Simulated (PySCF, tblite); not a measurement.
# C₄H₄BBrF₂: geometry, infrared bands and NMR shifts

Aim: predict the infrared bands and NMR shifts of C₄H₄BBrF₂ (`FBC#C[C@@H](Br)CF`).

Computed with tblite 0.8.0 and PySCF 2.14.0, with density-fitted response routines of our own, on a single molecule in the gas phase. Atoms are numbered from 0 throughout.

## Step 1: The starting structure

12 atoms, charge 0, multiplicity 1; geometry from: force field or distance geometry start.

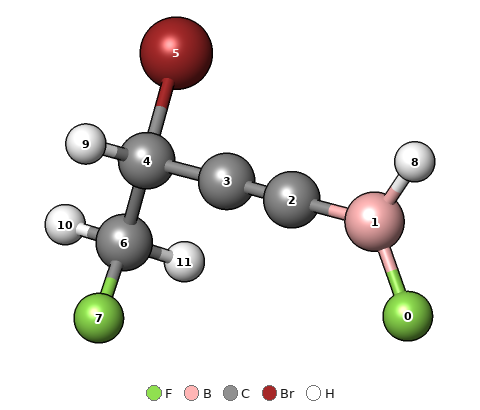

As it starts; fluorine green, boron pink, carbon grey, bromine red, hydrogen white, atoms numbered.

## Step 2: Geometry optimisation with GFN2-xTB

What the job is given:

```
{"job": {"kind": "relax", "xc": "GFN2-xTB", "basis": "xTB"}, "charge": 0, "multiplicity": 1}
F      3.212200    -2.025000    -0.341300
B      2.959800    -0.605600    -0.163400
C      1.539000    -0.091900    -0.012300
C      0.400500     0.329200     0.083600
C     -0.973900     0.818300     0.231400
Br    -1.201500     2.364600    -0.926500
C     -1.977300    -0.260500    -0.161600
F     -1.858900    -1.340200     0.703000
H      3.872700     0.147100    -0.184400
H     -1.149100     1.131000     1.280100
H     -3.012300     0.139700    -0.084200
H     -1.810000    -0.607400    -1.200200
```

The run is started by

```console
OMP_NUM_THREADS=1 python probes_run.py task.json out
```

This one command runs all jobs of the session in turn.

The log of the run:

```text
step      E/eV     max force
  0    -689.92130    3.493
  1    -690.16321    2.050
  2    -690.11473    3.711
  3    -690.25193    0.863
  4    -690.26388    0.387
  5    -690.27452    0.269
  6    -690.27672    0.167
  7    -690.27922    0.121
  8    -690.28000    0.083
  9    -690.28046    0.051
 10    -690.28068    0.046
 11    -690.28096    0.059
 12    -690.28124    0.050
 13    -690.28149    0.043
 14    -690.28172    0.042
 15    -690.28194    0.049
 16    -690.28215    0.043
 17    -690.28233    0.038
 18    -690.28251    0.036
 19    -690.28269    0.035
 20    -690.28285    0.038
 21    -690.28298    0.030
 22    -690.28308    0.032
 23    -690.28320    0.033
 24    -690.28335    0.039
 25    -690.28350    0.036
 26    -690.28362    0.027
 27    -690.28372    0.025
 28    -690.28384    0.031
 29    -690.28398    0.036
 30    -690.28411    0.034
 31    -690.28420    0.023
 32    -690.28426    0.023
 33    -690.28434    0.029
 34    -690.28443    0.030
 35    -690.28452    0.028
 36    -690.28458    0.022
 37    -690.28465    0.023
 38    -690.28473    0.024
 39    -690.28481    0.026
 40    -690.28489    0.023
 41    -690.28495    0.020
 42    -690.28500    0.022
 43    -690.28506    0.022
 44    -690.28512    0.018
 45    -690.28516    0.019
 46    -690.28519    0.017
 47    -690.28521    0.014
 48    -690.28523    0.013
 49    -690.28524    0.009
```

The steps of the relaxation: (not every step is listed) (the energy doesn't fall at every step)

```
step  energy from step 0 (eV)  largest force (eV/Å)
   0                   0.0000                3.4935
   1                  -0.2419                2.0505
   2                  -0.1934                3.7112
   3                  -0.3306                0.8626
   4                  -0.3426                0.3873
   5                  -0.3532                0.2693
   6                  -0.3554                0.1667
   7                  -0.3579                0.1206
   8                  -0.3587                0.0832
  11                  -0.3597                0.0590
  14                  -0.3604                0.0418
  17                  -0.3610                0.0381
  20                  -0.3616                0.0376
  23                  -0.3619                0.0330
  26                  -0.3623                0.0269
  29                  -0.3627                0.0357
  32                  -0.3630                0.0231
  35                  -0.3632                0.0279
  38                  -0.3634                0.0241
  41                  -0.3637                0.0201
  44                  -0.3638                0.0182
  45                  -0.3639                0.0193
  46                  -0.3639                0.0167
  47                  -0.3639                0.0140
  48                  -0.3639                0.0134
  49                  -0.3639                0.0086
```

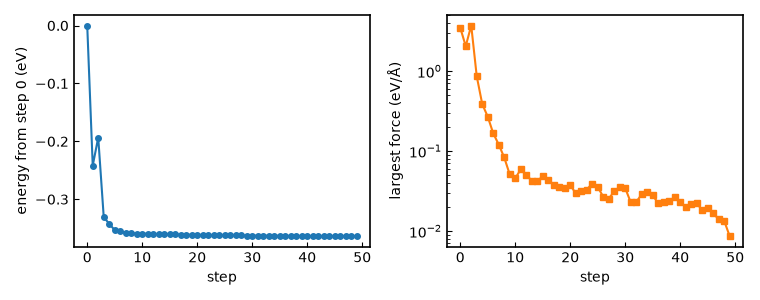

Energy and largest force along the relaxation.

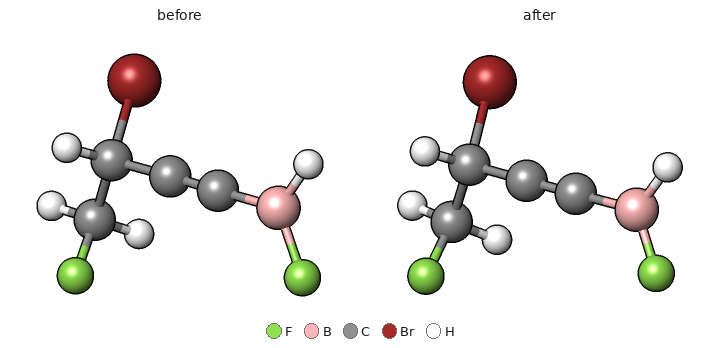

The geometry before (left) and after (right).

Close pairs (by a distance rule), those that changed most:

| bond | before (Å) | after (Å) | change (Å) |
| --- | --- | --- | --- |
| F0–B1 | 1.453 | 1.313 | -0.140 |
| C4–Br5 | 1.945 | 1.983 | +0.038 |
| C3–C4 | 1.466 | 1.437 | -0.029 |
| C6–F7 | 1.388 | 1.367 | -0.021 |
| C6–H10 | 1.112 | 1.095 | -0.017 |
| C4–H9 | 1.108 | 1.094 | -0.014 |
| C6–H11 | 1.108 | 1.095 | -0.013 |
| C2–C3 | 1.218 | 1.208 | -0.010 |

The final coordinates are the input of the step that follows.

## Step 3: Infrared spectrum with GFN2-xTB

What the job is given:

```
{"job": {"kind": "ir", "xc": "GFN2-xTB", "basis": "xTB"}, "charge": 0, "multiplicity": 1}
F      3.188478    -1.891352    -0.300864
B      2.961691    -0.602457    -0.198102
C      1.538949    -0.111310    -0.037563
C      0.408284     0.285295     0.114881
C     -0.938376     0.768282     0.253446
Br    -1.192477     2.377301    -0.876939
C     -1.985725    -0.259667    -0.171480
F     -2.000310    -1.289106     0.728314
H      3.881353     0.125527    -0.237727
H     -1.121976     1.098764     1.280167
H     -2.988296     0.181408    -0.176698
H     -1.750395    -0.683372    -1.153262
```

The log of the run:

```text
mode    cm-1     km/mol
  1      16.3      1.46
  2      50.8      0.65
  3      95.7      7.21
  4     105.1      4.36
  5     153.7      0.66
  6     175.6      8.59
  7     243.1      3.05
  8     294.9     12.97
  9     397.1      2.74
 10     443.3     24.34
 11     503.6      1.23
 12     669.5     10.86
 13     717.1    101.47
 14     742.2     18.45
 15     951.7      5.24
 16    1016.7     21.70
 17    1034.3     35.81
 18    1057.6     62.54
 19    1129.8     11.87
 20    1132.6     23.69
 21    1188.8      3.43
 22    1265.4     61.55
 23    1309.6    433.50
 24    1318.2      4.25
 25    1439.5      0.78
 26    2303.2     97.57
 27    2620.1    105.28
 28    2936.2      0.35
 29    2952.0     20.89
 30    2962.3     19.78
```

The strongest bands and the atoms that carry them (share of the mass-weighted mode):

| cm⁻¹ | km/mol | atoms |
| --- | --- | --- |
| 443 | 24.3 | C2 27 %, F0 25 %, C3 13 %, C6 11 % |
| 717 | 101.5 | H8 50 %, B1 37 % |
| 1034 | 35.8 | H8 45 %, C6 15 %, C4 10 % |
| 1058 | 62.5 | C6 46 %, F7 23 %, C4 12 % |
| 1265 | 61.5 | H9 27 %, H10 21 %, C4 19 %, B1 14 % |
| 1310 | 433.5 | B1 52 %, F0 13 %, C4 12 % |
| 2303 | 97.6 | C3 51 %, C2 48 % |
| 2620 | 105.3 | H8 92 % |

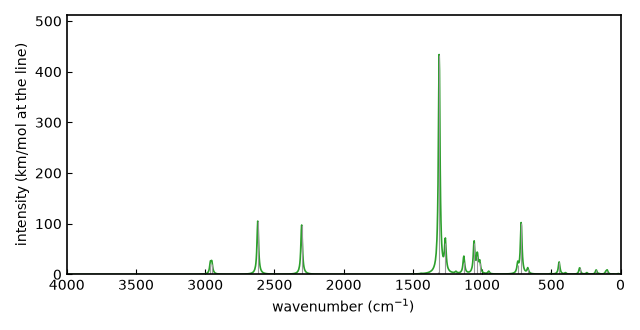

The infrared spectrum from these modes, unscaled. Lines are broadened to a width of 14 cm⁻¹ (Lorentzian).

## Step 4: Shielding tensors: PBE0/pcSseg-1

The job, as its differences from that of step 3:

```diff
@@ -1,2 +1,2 @@
-{"job": {"kind": "ir", "xc": "GFN2-xTB", "basis": "xTB"}, "charge": 0, "multiplicity": 1}
+{"job": {"kind": "nmr", "xc": "PBE0", "basis": "pcSseg-1"}, "charge": 0, "multiplicity": 1}
 F      3.188478    -1.891352    -0.300864
```

Method: GIAO PBE0/pcSseg-1 NMR shielding, non-relativistic, gas phase.

The log of the run:

```text
coarse grid: 53720 points
cycle   1  E = -2952.3968698454  dE = -2.195e-01  |g| = 9.522e-01  |ddm| = 3.749e+00
cycle   2  E = -2952.2738710721  dE =  1.230e-01  |g| = 1.126e+00  |ddm| = 1.570e+00
cycle   3  E = -2952.4632770996  dE = -1.894e-01  |g| = 3.370e-01  |ddm| = 1.137e+00
cycle   4  E = -2952.4823292740  dE = -1.905e-02  |g| = 1.645e-01  |ddm| = 3.552e-01
cycle   5  E = -2952.4885849073  dE = -6.256e-03  |g| = 2.925e-02  |ddm| = 1.306e-01
cycle   6  E = -2952.4887199573  dE = -1.351e-04  |g| = 6.244e-03  |ddm| = 2.504e-02
cycle   7  E = -2952.4887287530  dE = -8.796e-06  |g| = 1.600e-03  |ddm| = 9.053e-03
final grid: 113816 points
cycle   8  E = -2952.4886718306  dE =  4.228e-07  |g| = 2.276e-03  |ddm| = 4.570e-03
cycle   9  E = -2952.4886707066  dE =  1.124e-06  |g| = 3.423e-03  |ddm| = 5.568e-03
cycle  10  E = -2952.4886728684  dE = -2.162e-06  |g| = 3.071e-04  |ddm| = 3.050e-03
cycle  11  E = -2952.4886728903  dE = -2.191e-08  |g| = 1.042e-04  |ddm| = 3.228e-04
cycle  12  E = -2952.4886728928  dE = -2.506e-09  |g| = 1.928e-05  |ddm| = 9.323e-05
cycle  13  E = -2952.4886728928  dE = -6.457e-11  |g| = 2.881e-06  |ddm| = 1.644e-05
converged SCF energy = -2952.4886728928

GIAO shielding tensors (ppm)
atom      isotropic    diamagn.    paramagn.     s11        s22        s33       span
  0 F      177.752     467.952    -290.199    -42.017     76.625    498.650    540.667
  1 B       61.246     194.123    -132.877     21.476     65.955     96.308     74.833
  2 C       85.279     256.488    -171.209      5.166     11.174    239.498    234.331
  3 C       70.468     267.315    -196.847    -21.667     -5.908    238.978    260.645
  4 C      140.233     241.599    -101.366    114.857    140.200    165.641     50.784
  5 Br    2003.773    3122.032   -1118.258   1244.616   1747.030   3019.674   1775.058
  6 C       98.451     239.058    -140.607     64.766     80.926    149.661     84.894
  7 F      388.670     473.493     -84.823    344.945    366.708    454.358    109.413
  8 H       26.733      28.460      -1.727     24.551     25.846     29.801      5.250
  9 H       26.914      27.278      -0.364     21.958     26.073     32.711     10.752
 10 H       26.874      27.354      -0.480     21.144     28.937     30.542      9.398
 11 H       26.900      27.568      -0.668     22.899     28.623     29.179      6.279
```

Wall time 23 s (1 thread of Intel Xeon 6975P-C, shared host); peak memory 0.75 GiB.

The references, computed at this level on geometries of the same kind, shield at (ppm): 1H TMS 31.72, 13C TMS 186.9, 19F CFCl3 170.9, 11B BF3·OEt2 100.1, 79Br HBr 2622. Their shielding less the atom's gives the shift. The references are single molecules in the gas phase, so shifts against H2O, NH3, PH3, H3PO4 or CFCl3 are not on the usual liquid scales and can be off by tens of ppm.

```csv
atoms,environment,σ (ppm),δ (ppm),δ scaled to CDCl3
C3,alkyne carbon,70.5,116.5,111.7
C2,alkyne carbon,85.3,101.6,97.3
C6,sp3 CH2 bonded to F,98.5,88.5,84.4
C4,propargylic sp3 CH bonded to Br,140.2,46.7,28.8
H8,"hydrogen on a boron bonded to C, F",26.73,4.98,–
H10,hydrogen on an sp3 CH2 bonded to F,26.87,4.84,4.67
H11,hydrogen on an sp3 CH2 bonded to F,26.90,4.82,4.65
H9,hydrogen on a propargylic sp3 CH bonded to Br,26.91,4.80,4.63
F0,fluorine bonded to B,177.8,-6.8,–
F7,fluorine on an sp3 carbon,388.7,-217.7,–
B1,"boron bonded to C, F, H",61.2,38.8,–
Br5,bromine bonded to C,2004,618,–
```

The scaled column applies a straight-line fit of computed shieldings to shifts measured in CDCl3, with any fitted terms for Cl, Br or S neighbours, and one for carbons that bear F (root-mean-square error 0.16 ppm for H, 1.9 ppm for C).

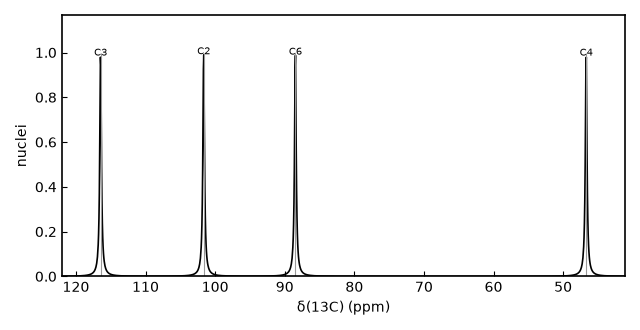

13C lines at the computed shifts, without couplings. Lines are broadened to a width of 0.28 ppm (Lorentzian).

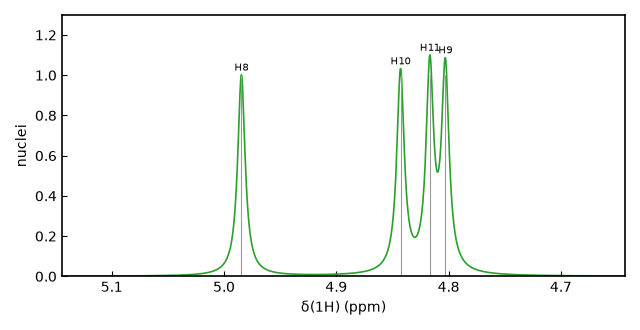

1H lines at the computed shifts, without couplings. Lines are broadened to a width of 0.01 ppm (Lorentzian).

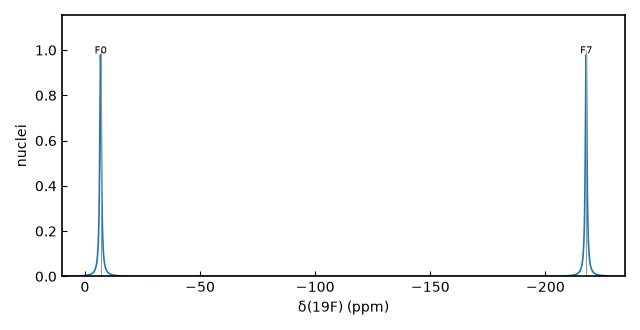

19F lines at the computed shifts, without couplings. Lines are broadened to a width of 0.84 ppm (Lorentzian).

Charges from the same density, by scheme (e):

```csv
atoms,Mulliken,IAO,Hirshfeld,ESP fit
F0,-0.27,-0.29,-0.12,-0.27
B1,0.46,0.40,0.24,0.68
C2,-0.24,-0.17,-0.12,-0.40
C3,0.25,0.02,-0.02,0.25
C4,-0.43,-0.16,0.00,-0.59
Br5,-0.09,-0.04,-0.02,-0.02
C6,0.25,0.05,0.02,0.26
F7,-0.32,-0.31,-0.11,-0.22
```

ESP fit charges:

| atom | value (e) |
| --- | --- |
| F0 | -0.27 |
| B1 | 0.68 |
| C2 | -0.40 |
| C3 | 0.25 |
| C4 | -0.59 |
| Br5 | -0.02 |
| C6 | 0.26 |
| F7 | -0.22 |
| H8 | -0.17 |
| H9 | 0.33 |
| H10 | 0.06 |
| H11 | 0.09 |

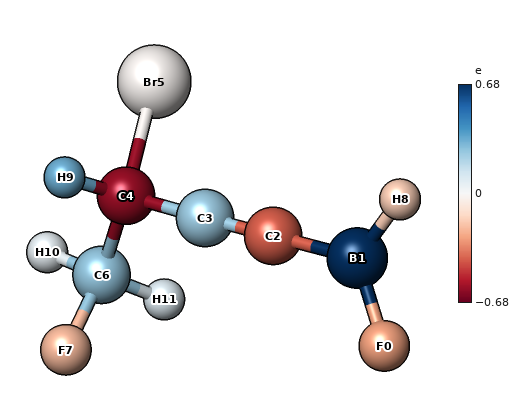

ESP fit charges, as colours on the atoms.

Mayer bond orders: F0–B1 1.17, B1–C2 1.08, C2–C3 2.46, C3–C4 0.87, C4–Br5 1.06, C4–C6 0.98, C6–F7 0.91.

Orbitals, density, ELF and potential are computed afterwards from the orbital file.

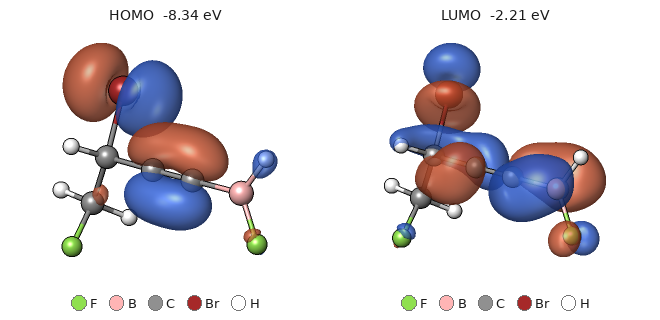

Frontier orbitals at PBE0/pcSseg-1; each surface holds 70 % of the orbital's density, blue and red mark the sign.

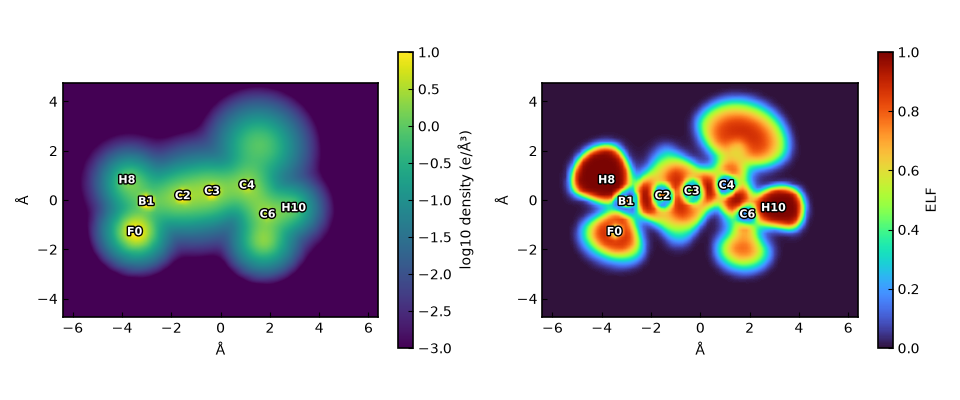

Density (left) and ELF (right) in a plane through or near 8 of the atoms.

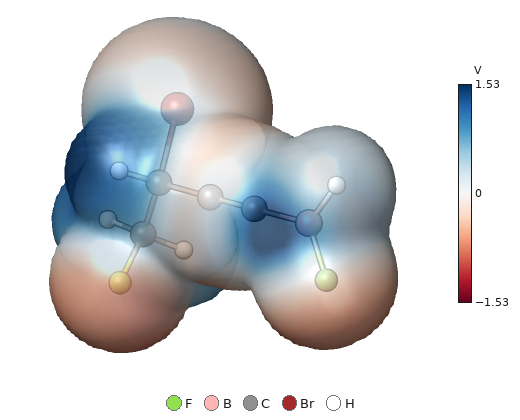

The potential that a unit positive charge feels on the 0.002 e/bohr³ surface, from -0.77 V near F7 to 1.53 V near B1.

## Step 5: Results

| quantity | value |
| --- | --- |
| strongest single infrared mode (GFN2-xTB) | 1310 cm⁻¹, 434 km/mol |
| zero-point energy (GFN2-xTB) | 44.6 kcal/mol |
| 13C shifts against TMS (PBE0/pcSseg-1) | 116.5, 101.6, 88.5, 46.7 ppm |
| 1H shifts against TMS (PBE0/pcSseg-1) | 4.98, 4.84, 4.82, 4.80 ppm |
| 19F shifts against CFCl3 (PBE0/pcSseg-1) | -6.8, -217.7 ppm |
| 11B shifts against BF3·OEt2 (PBE0/pcSseg-1) | 38.8 ppm |
| 79Br shifts against HBr (PBE0/pcSseg-1) | 618 ppm |
| surface potential, least and greatest | -0.77 V and 1.53 V |

**Reading.** Over 49 steps the energy fell by 0.364 eV; of the close pairs, F0–B1 changed most, 1.453 to 1.313 Å. All 30 modes are real, so the xTB geometry is a minimum. The strongest single mode, at 1310 cm⁻¹, moves mainly B1. GFN2-xTB is a fitted tight-binding method: band positions and strengths are rough. Its intensities can rank the bands wrongly. C4 stands next to heavy halogen, whose spin-orbit shielding this run leaves out, so the computed shift lies too far downfield, most of all for carbon beside Br or I. At PBE0/pcSseg-1: Shielding is most anisotropic at Br5 (span 1775 ppm, paramagnetic term -1118 ppm). By nearest atom (PBE0/pcSseg-1), the HOMO sits on Br5 43 %; C2, C3 about 24 % each and the LUMO on B1 28 %; C3 19 %. Spin-orbit coupling is left out, which matters for shieldings and couplings at and beside the heavy atoms.
